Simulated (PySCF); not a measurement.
# C5H11FOSi2 (SMILES CC(=O)[SiH2]C/C([SiH3])=C/F): what the fields show

The calculation's input:

```
{"job": {"kind": "nmr", "xc": "PBE0", "basis": "pcSseg-1"}, "charge": 0, "multiplicity": 1}
C      3.743555     0.353909     0.024870
C      2.462433    -0.267959     0.509585
O      2.426056    -0.989983     1.479745
Si     0.857485     0.128269    -0.490101
C     -0.574471    -0.682136     0.464125
C     -1.899079    -0.431966    -0.174574
Si    -2.771863     1.235632     0.031320
C     -2.474210    -1.378267    -0.898561
F     -3.663210    -1.169557    -1.510454
H      3.637254     1.436053     0.036435
H      4.585135     0.057908     0.647212
H      3.917266     0.049665    -1.004499
H      1.009857    -0.436616    -1.835651
H      0.727432     1.585859    -0.584601
H     -0.580936    -0.292904     1.483674
H     -0.382157    -1.755652     0.533542
H     -2.866630     1.886399    -1.276026
H     -1.961465     2.047481     0.944061
H     -4.098360     1.008995     0.603365
H     -2.099241    -2.374452    -1.094987
```

Launched as:

```sh
OMP_NUM_THREADS=1 python probes_run.py task.json out
```

Geometry: GFN2-xTB.

The calculation used PySCF, PBE0/pcSseg-1, SCF density, gas phase, non-relativistic.

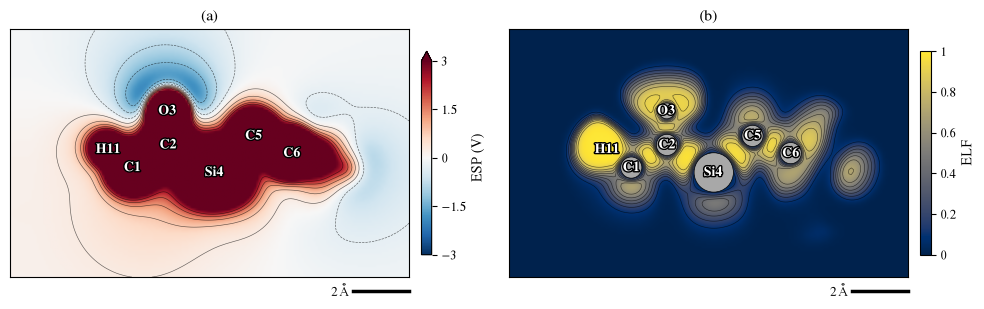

Figure 1. (a) electrostatic potential; (b) electron localisation function on the plane of atoms C1, C2 and Si4. Grey discs cover the atomic cores in the ELF map.

**Interpret the plot.**

- The plane passes through C, O, Si and H nuclei.
- C–O (1.21 Å): the ELF peaks at about 0.85 between the atoms: a short, multiple covalent bond.
- C–Si (1.90 Å): the ELF peaks at about 0.95 between the atoms (a shared electron pair).
- C–H (1.09 Å): the ELF climbs to about 1 towards the hydrogen, as it does in any bond to H (a covalent bond by its length).
- C–C (1.49 Å): the ELF peaks at about 0.95 between the atoms; localised, covalent bonding.
- The ELF also peaks beside O3, away from the bonds: lone-pair regions.
- In this plane, outside the dense part of the molecule, the potential is most negative (−1.9 V) near O3.

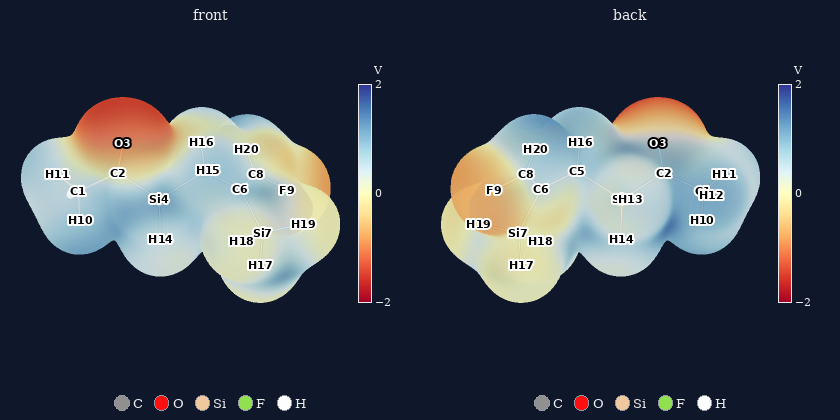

Figure 2. The electrostatic potential painted on the density surface at 0.002 e/bohr³, seen from the front and from behind; red is negative and blue positive.

**Which sites attract a positive test charge, and which a negative one?**

A positive charge is drawn to the negative regions and a negative charge to the positive ones. The most negative region (about −1.5 V) lies over O3, the most positive (about +1.3 V) over Si4 and H20. O3 is a likely acceptor of a hydrogen bond.

**How polar is the molecule by this calculation?**

Its dipole moment is 2.12 D.

Run time: the PBE0/pcSseg-1 NMR shielding run behind this (20 atoms in its input) took 63 s of wall time on one thread of Arm Neoverse V1, with a peak memory of 1 GiB. The host was shared with other jobs.
